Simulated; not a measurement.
## Si on Be(0001): change of the work function

Aim: the work function of Be(0001) at several coverages of Si (bridge site), and the dipole that each adsorbate carries.

Program: an electronic-structure code. Level of theory: plane-wave DFT, PBE, built-in PAW, in the first sound run; inputs show where later runs differ. Results are calculated unless marked as measured.

### 1. The structure

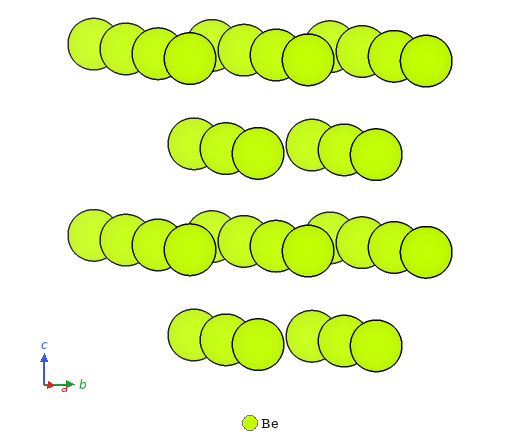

The cell as given, from the side, with the c axis up (beryllium green). 3×2×1 cells are drawn. Some periodic images of atoms are drawn too.

The cell holds 4 atoms: 4 Be. Its edges and angles: a = 2.290 Å, b = 2.290 Å, c = 23.383 Å, α = 90.0°, β = 90.0°, γ = 60.0°. Vacuum lies along c.

### 2. The clean slab

The bare slab comes first, as the zero from which every change is counted. The two lowest layers are held at bulk places and the upper ones relax. The dipole correction removes the false field that a one-sided slab makes across the periodic vacuum, so each face gets a flat vacuum level of its own.

Input file input.yaml:

```yaml
crystal:
  lattice:
    - [2.29, 0.0, 0.0]
    - [1.145, 1.9831981747, 0.0]
    - [0.0, 0.0, 23.382645]
  atoms:
    - { symbol: Be, position: [0.6666666667, 0.6666666667, 0.3849008527] }
    - { symbol: Be, position: [0.0, 0.0, 0.4616336176] }
    - { symbol: Be, position: [0.6666666667, 0.6666666667, 0.5383663824] }
    - { symbol: Be, position: [0.0, 0.0, 0.6150991473] }
kpoints:
  mp_grid: { grid: [15, 15, 1] }
hamiltonian:
  xc: pbe
scf:
  occupations: { method: fermi_dirac, width: 0.1 }
  convergence: { dr2_threshold: 1.0e-08 }
efield:
  axis: 3
  dipole_correction: true
  ramp_position: 0.97
  ramp_width: 0.06
relax:
  f_tol: 0.02
  max_steps: 60
  constraints: [{ sites: [0, 1] }]
output:
  write_potential: true
  write_density: true
  volumetric_format: npy
```

Started as:

```console
dft run input.yaml --threads 4 --pin off --max-ram 6144MiB --backend cpu --events-out ev --progress --plain --runs-dir out
```

Numbers of over 12 decimals in the logs are rounded to 6 here.

Log:

```text
Engine: dft, aarch64-unknown-linux-gnu
Pseudopotentials: kind: paw
Pseudopotential: Be, paw, valence charge 2, recommended cutoff 420 eV (normal), Be.paw
Functional definition: PBE
  parameter kappa = 0.804
  parameter beta = 0.066725
  exchange = pbe_x(kappa = kappa, mu = beta*pi^2/3)
  correlation = pbe_c(beta = beta)
Crystal: 4 atoms, lattice volume = 106.193 Å³
Basis set: ecut = 420 eV, 2071 PW (Γ), exchange–correlation on 32×32×320 points (8 copies of the dense FFT grid, shifted against one another)
Bands: 8, of which v1, the nominal top of the filled ones, is band 4 counted from 1 (3 counted from 0)
Symmetry: 6 space group operations
k-points: 27 of 225 (time reversal used)
Non-local potential: Be, projectors of the file, l = 0: 2, l = 1: 2, l = 2: 1
PAW form: soft (Blöchl's): semilocal exchange-correlation on the pseudo side does not see the compensation charge
PAW one-centre angular grid: Be, 110 points (default); XC on 64 Gauss nodes
Initial density: superposition of atomic densities (neutral atoms: chi_scale 0, normalization atom), corrected by the library's trained network
Initial wavefunctions: pseudopotential atomic-orbital guess
Functional: x = pbe(κ = 0.804, μ = 0.219515), c = pbe(β = 0.066725)
SCF iter   1: F=—  HF=-370.028287 eV  |F-HF|=—  |Δ(HF+E_count)|=         —  Δρ=2.36e-3  dr2=3.34e-2  ethr=1.77e-3  p=0.000 e·Å  D=4.36e-15 V/Å  ΔV_dip=-0.00 eV  dr2_dipole=1.23e-9  V_vac-E_F(+/−)=5.38/5.38 eV  ⟨swp⟩=10.3  Hψ=2822  notcnv=0
efield: sawtooth ramp at fractional position 0.9700 (set: `efield.ramp_position`, or a place that a band, a saddle search or an elastic batch's reference lends), width 0.0600; the density the first Hamiltonian is built on has a dipole p = 0.000 e·Å; the dipole correction subtracts the counter field D = 4.36e-15 V/Å, which shifts the + side's vacuum level by -0.00 eV against the − side's; the planar-averaged density in the ramp window peaks in size at 3.5e-6 e/Å³
preconditioner: auto → LDOS  [metal: Δε(μ)=0.118 eV  Ē_g=8.103 eV  σ=0.100 eV  W_gap=0.28  n_scr=12 (ndim 8)  ℏωp=10.2 eV  f_vac=0.581  D(μ)=1.58/eV (n_scr^D=12)  β→1.0]
SCF iter   2: F=—  HF=-370.025612 eV  |F-HF|=—  |Δ(HF+E_count)|=   2.67e-3  Δρ=1.36e-3  dr2=6.40e-3  ethr=4.18e-4  p=0.000 e·Å  D=5.60e-5 V/Å  ΔV_dip=-0.00 eV  dr2_dipole=1.15e-6  V_vac-E_F(+/−)=5.32/5.32 eV  ⟨swp⟩=1.9  Hψ=486  notcnv=0
SCF iter   3: F=—  HF=-370.024739 eV  |F-HF|=—  |Δ(HF+E_count)|=   8.74e-4  Δρ=5.25e-4  dr2=1.67e-3  ethr=8.00e-5  p=-0.000 e·Å  D=-6.19e-5 V/Å  ΔV_dip=0.00 eV  dr2_dipole=2.67e-9  V_vac-E_F(+/−)=5.30/5.30 eV  ⟨swp⟩=2.6  Hψ=358  notcnv=0
SCF iter   4: F=—  HF=-370.024552 eV  |F-HF|=—  |Δ(HF+E_count)|=   1.86e-4  Δρ=2.25e-4  dr2=3.28e-4  ethr=2.09e-5  p=0.000 e·Å  D=5.66e-7 V/Å  ΔV_dip=-0.00 eV  dr2_dipole=7.66e-8  V_vac-E_F(+/−)=5.30/5.30 eV  ⟨swp⟩=1.6  Hψ=247  notcnv=0
SCF iter   5: F=—  HF=-370.024512 eV  |F-HF|=—  |Δ(HF+E_count)|=   4.09e-5  Δρ=4.48e-5  dr2=1.42e-5  ethr=4.10e-6  p=-0.000 e·Å  D=-9.57e-6 V/Å  ΔV_dip=0.00 eV  dr2_dipole=2.28e-9  V_vac-E_F(+/−)=5.30/5.30 eV  ⟨swp⟩=2.1  Hψ=302  notcnv=0
SCF iter   6: F=—  HF=-370.024532 eV  |F-HF|=—  |Δ(HF+E_count)|=   2.04e-5  Δρ=7.01e-6  dr2=2.60e-7  ethr=1.78e-7  p=0.000 e·Å  D=2.51e-7 V/Å  ΔV_dip=-0.00 eV  dr2_dipole=6.25e-9  V_vac-E_F(+/−)=5.30/5.30 eV  ⟨swp⟩=2.4  Hψ=333  notcnv=0
SCF iter   7: F=—  HF=-370.024532 eV  |F-HF|=—  |Δ(HF+E_count)|=   1.28e-7  Δρ=9.75e-7  dr2=4.03e-9  ethr=1.25e-10  p=-0.000 e·Å  D=-4.15e-7 V/Å  ΔV_dip=0.00 eV  dr2_dipole=3.49e-10  V_vac-E_F(+/−)=5.30/5.30 eV  ⟨swp⟩=9.2  Hψ=1530  notcnv=0
SCF iter   8: F=-370.024532 eV  HF=-370.024532 eV  |F-HF|=1.08e-9  |Δ(HF+E_count)|=   7.51e-9  Δρ=3.19e-7  dr2=5.70e-10  ethr=5.04e-11  p=0.000 e·Å  D=1.95e-7 V/Å  ΔV_dip=-0.00 eV  dr2_dipole=1.23e-10  V_vac-E_F(+/−)=5.30/5.30 eV  ⟨swp⟩=7.6  Hψ=1245  notcnv=0
SCF 1 converged in 8 iterations: F = -370.024532 eV  dr2 = 5.70e-10
  greatest PAW one-centre occupation: 0.367 electrons in one spin orbital (limit 2), on the Be atom at site 2 (counted from 0), in its partial waves of l = 0
relax step   1: F+E_penalty+E_count = -370.02453214 eV  Δ(F+E_penalty+E_count) = +0.000e0 eV  max|allowed force component| = 1.160e-1 eV/Å  Δτ_max = 0.0000 Å  (8 SCF iters, accepted)
Initial density: handed on by an earlier stage of this run
Initial wavefunctions: those handed on with the density
iter 1 solved again at ethr=6.71e-5 eV; its pass at ethr=3.10e-3 eV (dr2=5.37e-3 eV) is discarded
SCF iter   1: F=—  HF=-370.026842 eV  |F-HF|=—  |Δ(HF+E_count)|=         —  Δρ=8.41e-4  dr2=4.75e-3  ethr=6.71e-5  p=0.000 e·Å  D=1.95e-7 V/Å  ΔV_dip=-0.00 eV  dr2_dipole=1.18e-4  V_vac-E_F(+/−)=5.29/5.29 eV  ⟨swp⟩=2.3  Hψ=1333  notcnv=0
efield: sawtooth ramp at fractional position 0.9700 (set: `efield.ramp_position`, or a place that a band, a saddle search or an elastic batch's reference lends), width 0.0600; the density the first Hamiltonian is built on has a dipole p = 0.000 e·Å; the dipole correction subtracts the counter field D = 1.95e-7 V/Å, which shifts the + side's vacuum level by -0.00 eV against the − side's; the planar-averaged density in the ramp window peaks in size at 3.2e-8 e/Å³
preconditioner: auto → LDOS  [metal: Δε(μ)=0.123 eV  Ē_g=8.100 eV  σ=0.100 eV  W_gap=0.30  n_scr=12 (ndim 8)  ℏωp=10.2 eV  f_vac=0.569  D(μ)=1.69/eV (n_scr^D=12)  β→1.0]
SCF iter   2: F=—  HF=-370.026172 eV  |F-HF|=—  |Δ(HF+E_count)|=   6.70e-4  Δρ=4.70e-4  dr2=6.62e-4  ethr=5.94e-5  p=-0.000 e·Å  D=-5.03e-4 V/Å  ΔV_dip=0.01 eV  dr2_dipole=1.47e-5  V_vac-E_F(+/−)=5.31/5.30 eV  ⟨swp⟩=2.6  Hψ=319  notcnv=0
SCF iter   3: F=—  HF=-370.026154 eV  |F-HF|=—  |Δ(HF+E_count)|=   1.79e-5  Δρ=1.38e-4  dr2=9.67e-5  ethr=8.27e-6  p=0.000 e·Å  D=7.35e-5 V/Å  ΔV_dip=-0.00 eV  dr2_dipole=3.94e-7  V_vac-E_F(+/−)=5.30/5.30 eV  ⟨swp⟩=2.4  Hψ=312  notcnv=0
SCF iter   4: F=—  HF=-370.026167 eV  |F-HF|=—  |Δ(HF+E_count)|=   1.29e-5  Δρ=5.09e-5  dr2=1.59e-5  ethr=1.21e-6  p=0.000 e·Å  D=1.82e-4 V/Å  ΔV_dip=-0.00 eV  dr2_dipole=4.44e-8  V_vac-E_F(+/−)=5.30/5.30 eV  ⟨swp⟩=2.2  Hψ=305  notcnv=0
SCF iter   5: F=—  HF=-370.026165 eV  |F-HF|=—  |Δ(HF+E_count)|=   1.71e-6  Δρ=1.06e-5  dr2=5.26e-7  ethr=1.98e-7  p=0.000 e·Å  D=1.83e-4 V/Å  ΔV_dip=-0.00 eV  dr2_dipole=8.45e-8  V_vac-E_F(+/−)=5.30/5.30 eV  ⟨swp⟩=2.1  Hψ=304  notcnv=0
SCF iter   6: F=—  HF=-370.026166 eV  |F-HF|=—  |Δ(HF+E_count)|=   7.96e-7  Δρ=2.71e-6  dr2=2.58e-8  ethr=6.58e-9  p=0.000 e·Å  D=1.81e-4 V/Å  ΔV_dip=-0.00 eV  dr2_dipole=5.96e-9  V_vac-E_F(+/−)=5.30/5.30 eV  ⟨swp⟩=2.2  Hψ=320  notcnv=0
SCF iter   7: F=-370.026166 eV  HF=-370.026166 eV  |F-HF|=3.93e-9  |Δ(HF+E_count)|=   7.37e-8  Δρ=5.07e-7  dr2=9.43e-10  ethr=1.25e-10  p=0.000 e·Å  D=1.78e-4 V/Å  ΔV_dip=-0.00 eV  dr2_dipole=1.41e-10  V_vac-E_F(+/−)=5.30/5.30 eV  ⟨swp⟩=9.6  Hψ=1276  notcnv=0
SCF 2 converged in 7 iterations: F = -370.026166 eV  dr2 = 9.43e-10
  greatest PAW one-centre occupation: 0.367 electrons in one spin orbital (limit 2), on the Be atom at site 1 (counted from 0), in its partial waves of l = 0
relax step   2: F+E_penalty+E_count = -370.02616632 eV  Δ(F+E_penalty+E_count) = -1.634e-3 eV  max|allowed force component| = 6.199e-2 eV/Å  Δτ_max = 0.0200 Å  (7 SCF iters, accepted)
SCF iter   1: F=—  HF=-370.028049 eV  |F-HF|=—  |Δ(HF+E_count)|=         —  Δρ=1.04e-3  dr2=8.04e-3  ethr=1.02e-3  p=0.000 e·Å  D=1.78e-4 V/Å  ΔV_dip=-0.00 eV  dr2_dipole=3.59e-4  V_vac-E_F(+/−)=5.28/5.29 eV  ⟨swp⟩=3.8  Hψ=987  notcnv=0
efield: sawtooth ramp at fractional position 0.9700 (set: `efield.ramp_position`, or a place that a band, a saddle search or an elastic batch's reference lends), width 0.0600; the density the first Hamiltonian is built on has a dipole p = 0.000 e·Å; the dipole correction subtracts the counter field D = 1.78e-4 V/Å, which shifts the + side's vacuum level by -0.00 eV against the − side's; the planar-averaged density in the ramp window peaks in size at 3.6e-8 e/Å³
preconditioner: auto → LDOS  [metal: Δε(μ)=0.095 eV  Ē_g=8.083 eV  σ=0.100 eV  W_gap=0.23  n_scr=12 (ndim 8)  ℏωp=10.2 eV  f_vac=0.569  D(μ)=1.69/eV (n_scr^D=12)  β→1.0]
SCF iter   2: F=—  HF=-370.026993 eV  |F-HF|=—  |Δ(HF+E_count)|=   1.06e-3  Δρ=6.08e-4  dr2=1.71e-3  ethr=1.01e-4  p=-0.000 e·Å  D=-2.55e-4 V/Å  ΔV_dip=0.01 eV  dr2_dipole=1.58e-4  V_vac-E_F(+/−)=5.32/5.31 eV  ⟨swp⟩=1.8  Hψ=485  notcnv=0
SCF iter   3: F=—  HF=-370.026862 eV  |F-HF|=—  |Δ(HF+E_count)|=   1.30e-4  Δρ=1.87e-4  dr2=2.35e-4  ethr=2.14e-5  p=0.000 e·Å  D=3.99e-4 V/Å  ΔV_dip=-0.01 eV  dr2_dipole=1.89e-5  V_vac-E_F(+/−)=5.30/5.31 eV  ⟨swp⟩=1.9  Hψ=284  notcnv=0
SCF iter   4: F=—  HF=-370.026854 eV  |F-HF|=—  |Δ(HF+E_count)|=   7.86e-6  Δρ=6.43e-5  dr2=2.05e-5  ethr=2.94e-6  p=0.000 e·Å  D=5.23e-4 V/Å  ΔV_dip=-0.01 eV  dr2_dipole=6.64e-7  V_vac-E_F(+/−)=5.30/5.31 eV  ⟨swp⟩=2.1  Hψ=301  notcnv=0
SCF iter   5: F=—  HF=-370.026879 eV  |F-HF|=—  |Δ(HF+E_count)|=   2.47e-5  Δρ=1.69e-5  dr2=7.21e-7  ethr=2.57e-7  p=0.000 e·Å  D=4.79e-4 V/Å  ΔV_dip=-0.01 eV  dr2_dipole=4.20e-9  V_vac-E_F(+/−)=5.30/5.31 eV  ⟨swp⟩=2.7  Hψ=336  notcnv=0
SCF iter   6: F=—  HF=-370.026879 eV  |F-HF|=—  |Δ(HF+E_count)|=   2.09e-7  Δρ=3.52e-6  dr2=8.48e-9  ethr=1.25e-10  p=0.000 e·Å  D=4.64e-4 V/Å  ΔV_dip=-0.01 eV  dr2_dipole=4.45e-10  V_vac-E_F(+/−)=5.30/5.31 eV  ⟨swp⟩=9.0  Hψ=1560  notcnv=0
SCF iter   7: F=-370.026879 eV  HF=-370.026879 eV  |F-HF|=9.06e-9  |Δ(HF+E_count)|=   6.70e-8  Δρ=8.40e-7  dr2=8.67e-10  ethr=1.06e-10  p=0.000 e·Å  D=4.51e-4 V/Å  ΔV_dip=-0.01 eV  dr2_dipole=3.68e-11  V_vac-E_F(+/−)=5.30/5.31 eV  ⟨swp⟩=7.7  Hψ=1295  notcnv=0
SCF 3 converged in 7 iterations: F = -370.026879 eV  dr2 = 8.67e-10
relax step   3: F+E_penalty+E_count = -370.02687926 eV  Δ(F+E_penalty+E_count) = -7.129e-4 eV  max|allowed force component| = 3.147e-3 eV/Å  Δτ_max = 0.0259 Å  (7 SCF iters, accepted)
NSCF: frozen V_eff on 27 k-points
the band table was solved once a step of the walk had ended and its energy, with any forces and stress, was formed, with the checks that follow a solve (2734 applications of the Hamiltonian). They found nothing against the state; the energy, forces and stress were not computed again (output.eigenvalues in the input reference)
WARN: The output density's exchange-correlation potential varies sharply where the density is thin. Do not read a vacuum level from v_tot or v_xc, or from such a field of the output density. On a cell that repeats whose density bears no net charge and no dipole along the vacuum's axis use v_es (v_loc + v_h of the components); under efield.dipole_correction with no amplitude use v_es + v_field, which holds any externa [...]
SCF converged after 7 iterations
Free energy (F): -370.026879 eV
Harris-Foulkes:  -370.026879 eV  (|F-HF|=9.06e-9)
Internal energy: -369.976240 eV  (E = F + TS)
E sigma→0 (E₀):  -370.001560 eV
Entropy (-TS):   -0.050639 eV (-12.660 meV/atom)
Fermi energy:    -1.421154 eV
Dipole field:    D = 0.000440 V/Å  (p = 0.000258 e·Å, saw-weighted, corrected)
Work function:   Φ+ = 5.2976 eV   Φ− = 5.3079 eV
Levels:          The Fermi level and band energies are counted from a zero that moves with the ramp; work functions are not
--- Per-component energies (eV) ---
  E_band       = -41.167291
  E_kinetic    = 77.753308
  E_local      = -2357.664902  (includes V_loc(G=0)·N_el)
  E_nonlocal   = 18.038920
  E_hartree    = 1152.949927
  E_xc         = -76.364721
  E_vxc        = -79.591085  (∫ρ·V_xc dr)
  E_paw        = -238.143816  (= ΣΔE_a)
  E_vpaw       = -5.604100  (= ΣTr[D̂ρ^β])
  E_aug_tail   = -0.000003  (compensation charges beyond the density's cutoff)
  E_efield     = 0.000000  (sawtooth field / dipole correction)
  E_vefield    = -0.000046  (∫n·V_field dr)
  E_ewald      = 1053.455046
  E_smearing   = -0.050639  (= −TS)
  E_closure    = -0.000000  (closes the sum)
  Σ components = -370.026879   (vs F -370.026879, Δ=0.00e0)
--- Forces (eV/Å), atoms counted from 1 ---
  atom   1  Be    -0.00000000    -0.00000000    -0.11938042
  atom   2  Be    -0.00000000     0.00000000     0.11973888
  atom   3  Be     0.00000000    -0.00000000    -0.00314716
  atom   4  Be     0.00000000     0.00000000     0.00279108
  max |Σ_I F_I| component: 2.38e-6 eV/Å
--- Band table (eV; the first three rows and the last of 27) ---
  k-point 0: bands = ["-11.3782", "-9.9671", "-7.8453", "-4.5483", "-3.4143", "2.2580", "3.3064", "4.0845"]
  k-point 1: bands = ["-11.2517", "-9.8391", "-7.7138", "-4.4182", "-3.2555", "2.3616", "3.4662", "4.2341"]
  k-point 2: bands = ["-10.8721", "-9.4558", "-7.3215", "-4.0337", "-2.7803", "2.6563", "3.9417", "4.6843"]
  k-point 26: bands = ["-2.5122", "-1.7725", "-1.7208", "-0.8783", "-0.6366", "-0.5650", "1.4656", "4.2328"]
--- Relaxed structure (3 steps of the walk, 3 accepted, 0 SCFs on fresh bases) ---
  F+E_penalty+E_count = -370.02687926 eV   max|allowed force component| = 3.147e-3 eV/Å
  atoms:
    - { symbol: Be, position: [0.666667, 0.666667, 0.3849008527] }
    - { symbol: Be, position: [0.0, 0.0, 0.4616336176] }
    - { symbol: Be, position: [0.666667, 0.666667, 0.538630] }
    - { symbol: Be, position: [0, 0, 0.617064] }
```

It took 2.5 s on 4 threads of Arm Neoverse V2, shared host; peak memory 0.38 GiB.

Step by step:

| step | energy less that of the first step (eV) | largest force component (eV/Å) |
| --- | --- | --- |
| 1 | 0.0000 | 0.1160 |
| 2 | -0.0016 | 0.0620 |
| 3 | -0.0023 | 0.0031 |

Forces are held to the 6 operations that the run works with; a distortion that breaks them can't arise in this run.

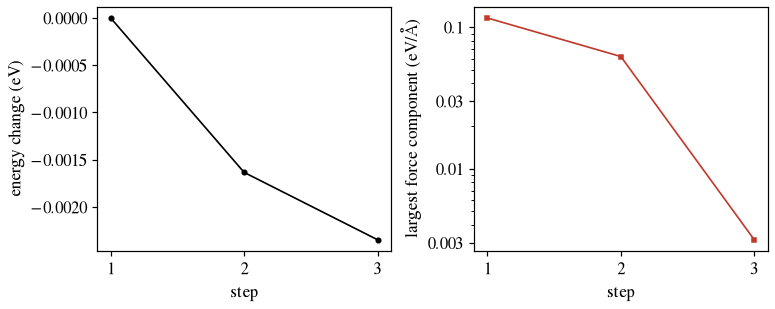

Energy and largest force along the relaxation.

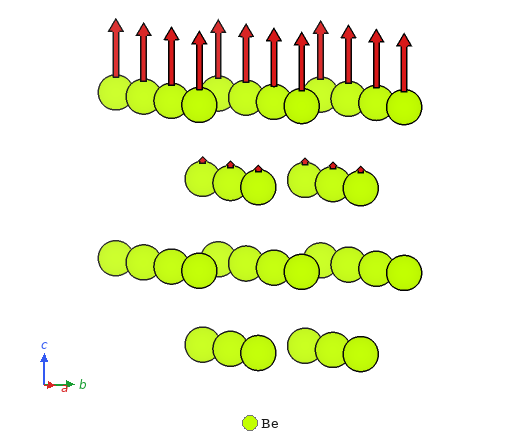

Displacements in the relaxation, exaggerated; the longest in the cell stands for 0.05 Å. 3×2×1 cells are drawn. Some periodic images of atoms are drawn too.

The atoms that moved most (Å):

| atom | dx | dy | dz | length |
| --- | --- | --- | --- | --- |
| Be4 | 0.000 | 0.000 | 0.046 | 0.046 |
| Be3 | 0.000 | 0.000 | 0.006 | 0.006 |

The relaxed structure:

```xyz
4
Lattice="2.2900 0.0000 0.0000 1.1450 1.9832 0.0000 0.0000 0.0000 23.3826" Properties=species:S:1:pos:R:3
Be    2.2900    1.3221    9.0000
Be    0.0000    0.0000   10.7942
Be    2.2900    1.3221   12.5946
Be    0.0000    0.0000   14.4286
```

Numbers from this step:

```
energy at zero smearing   : -370.0016 eV
work function, upper face : 5.298 eV
dipole along the normal   : 2.58e-4 e·Å
```

Running mean over 1.794 Å of the planar mean; the ramp of the sawtooth is left out. Electron's electrostatic potential energy less the Fermi level against z:

| z (Å) | electron's electrostatic potential energy less the Fermi level (eV) |
| --- | --- |
| 4 | 5.31 |
| 6 | 5.27 |
| 8 | 0.0300 |
| 10 | -6.34 |
| 12 | -6.42 |
| 14 | -6.09 |
| 16 | 3.83 |
| 18 | 5.29 |
| 20 | 5.30 |

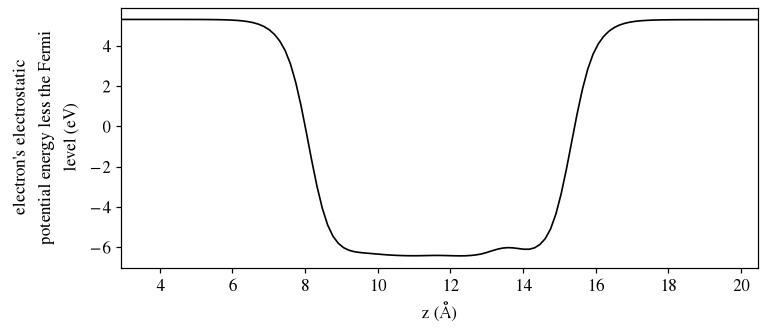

Electron's electrostatic potential energy less the Fermi level, plotted against z.

The relaxation took 3 steps and lowered the energy by 0.0023 eV; the largest force on the free atoms ends at 0.0031 eV/Å.

The work function of the upper face is 5.30 eV.

(Part 1 of 5 ends here.)

[Logs are printed without paths, hosts, clocks, repeated set-up lines and the standing remarks that a program may print on its own settings, such as how far it seeks lower states.]

[Hosts, paths, dates, database ids (printed as entryN), source tags and the programs' standing remarks are cut or masked in the printed files.]

[Maps of the electrostatic potential energy from the program leave out the sawtooth potential of an applied field or a dipole correction, so their vacuum need not be flat; planar profiles and work functions include it.]
